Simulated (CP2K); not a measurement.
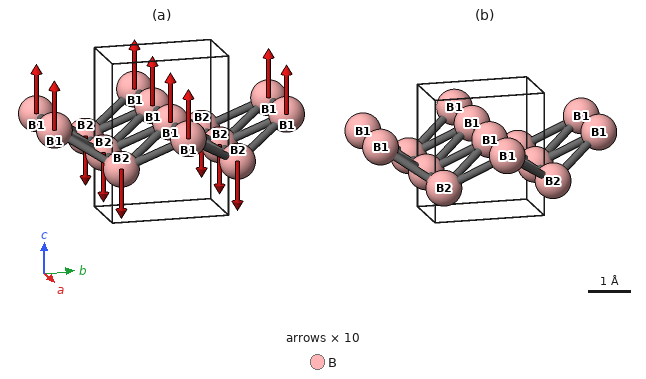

The structure of crystalline B (a generated structure, set up in Pmmn) before (left) and after (right) a relaxation, at one scale. The red arrows give the displacements (the part carried along by the change of the cell is left out), magnified 10 times.

The picture is a ball-and-stick view of the cell of the calculation, seen slightly off an axis.

The run lets cell and atoms move.

The calculation used CP2K, Kohn-Sham DFT of a periodic cell, PBEsol, GTH-PBE with UZH-DZVP basis.

Input file:
```
&GLOBAL
  PROJECT b_vcrelax
  RUN_TYPE CELL_OPT
  PRINT_LEVEL LOW
&END GLOBAL
&FORCE_EVAL
  METHOD QS
  STRESS_TENSOR ANALYTICAL
  &DFT
    BASIS_SET_FILE_NAME BASIS_MOLOPT_UZH
    POTENTIAL_FILE_NAME POTENTIAL_UZH
    &MGRID
      CUTOFF 450
      REL_CUTOFF 60
      NGRIDS 5
    &END MGRID
    &QS
      METHOD GPW
      EPS_DEFAULT 1.0E-10
      EXTRAPOLATION USE_PREV_P
    &END QS
    &KPOINTS
      SCHEME MONKHORST-PACK 12 7 5
      GAMMA_CENTERED T
    &END KPOINTS
    &SCF
      SCF_GUESS ATOMIC
      EPS_SCF 1.0E-6
      MAX_SCF 100
      ADDED_MOS 10
      CHOLESKY OFF
      EPS_EIGVAL 1.0E-7
      &DIAGONALIZATION ON
        ALGORITHM STANDARD
      &END DIAGONALIZATION
      &MIXING ON
        METHOD BROYDEN_MIXING
        ALPHA 0.4
        BETA 1.5
        NBUFFER 8
      &END MIXING
      &SMEAR ON
        METHOD FERMI_DIRAC
        ELECTRONIC_TEMPERATURE [K] 580.226
      &END SMEAR
    &END SCF
    &XC
      &XC_FUNCTIONAL
        &GGA_X_PBE_SOL
        &END GGA_X_PBE_SOL
        &GGA_C_PBE_SOL
        &END GGA_C_PBE_SOL
      &END XC_FUNCTIONAL
    &END XC
    &PRINT
      &KPOINTS ON
      &END KPOINTS
      &MULLIKEN ON
        &EACH
          CELL_OPT 0
        &END EACH
        ADD_LAST NUMERIC
      &END MULLIKEN
      &MO ON
        ENERGIES T
        OCCUPATION_NUMBERS T
        &EACH
          QS_SCF 0
          CELL_OPT 0
        &END EACH
        ADD_LAST NUMERIC
      &END MO
    &END PRINT
  &END DFT
  &SUBSYS
    &CELL
      ABC 1.6245600000 2.8661500000 3.9144000000
      ALPHA_BETA_GAMMA 90.0000000000 90.0000000000 90.0000000000
      PERIODIC XYZ
    &END CELL
    &COORD
      SCALED
      B   0.0000000000 0.5000000000 0.6092600000
      B   0.5000000000 0.0000000000 0.3907400000
    &END COORD
    &KIND B
      BASIS_SET DZVP-MOLOPT-PBE-GTH-q3
      POTENTIAL GTH-PBE-q3
    &END KIND
    &PRINT
      &ATOMIC_COORDINATES ON
      &END ATOMIC_COORDINATES
      &CELL ON
      &END CELL
    &END PRINT
  &END SUBSYS
  &PRINT
    &FORCES ON
    &END FORCES
    &STRESS_TENSOR ON
    &END STRESS_TENSOR
  &END PRINT
&END FORCE_EVAL
&MOTION
  &CELL_OPT
    OPTIMIZER BFGS
    MAX_ITER 40
    MAX_FORCE [eV*angstrom^-1] 0.03
    RMS_FORCE [eV*angstrom^-1] 0.03
    MAX_DR 1.0E-2
    RMS_DR 1.0E-2
    EXTERNAL_PRESSURE [bar] 300000.0
    PRESSURE_TOLERANCE [bar] 200
    KEEP_SPACE_GROUP T
  &END CELL_OPT
  &PRINT
    &TRAJECTORY ON
    &END TRAJECTORY
    &CELL ON
    &END CELL
    &FORCES ON
    &END FORCES
    &STRESS ON
    &END STRESS
    &RESTART OFF
    &END RESTART
    &RESTART_HISTORY OFF
    &END RESTART_HISTORY
  &END PRINT
&END MOTION
```

Launched with:
```bash
OMP_NUM_THREADS=1 cp2k.psmp -i b_vcrelax.inp -o b_vcrelax.out
```

### What changed between the two?

After 17 geometry steps the energy has risen by 0.272 eV per cell of the calculation. With the target pressure of 30 GPa, the enthalpy E + pV changes by −0.720 eV per cell of the calculation. Largest force component: 0.024 eV/Å at the start, 0.0012 eV/Å at the end. The largest moves relative to the cell, 0.12 Å, are those of B1 and B2. B1 goes along +c. Cell: a 1.625 → 1.595 Å (−1.8 %), b 2.866 → 2.695 Å (−6.0 %), c 3.914 → 3.009 Å (−23.1 %). Volume −29.1 %. Among the contacts that change: B1–B2 1.856 → 1.808 Å, B1–B1 1.625 → 1.595 Å. Bond angles that change, for instance: B2–B1–B2 125.1° → 120.0°, B2–B1–B2 101.1° → 96.4°. The space group stays Pmmn (No. 59).

The PBEsol cell relaxation behind this (2 atoms in its input) took 7.1 min on one thread of Intel Xeon 6975P-C (Granite Rapids). The host was shared, so the time is rough.
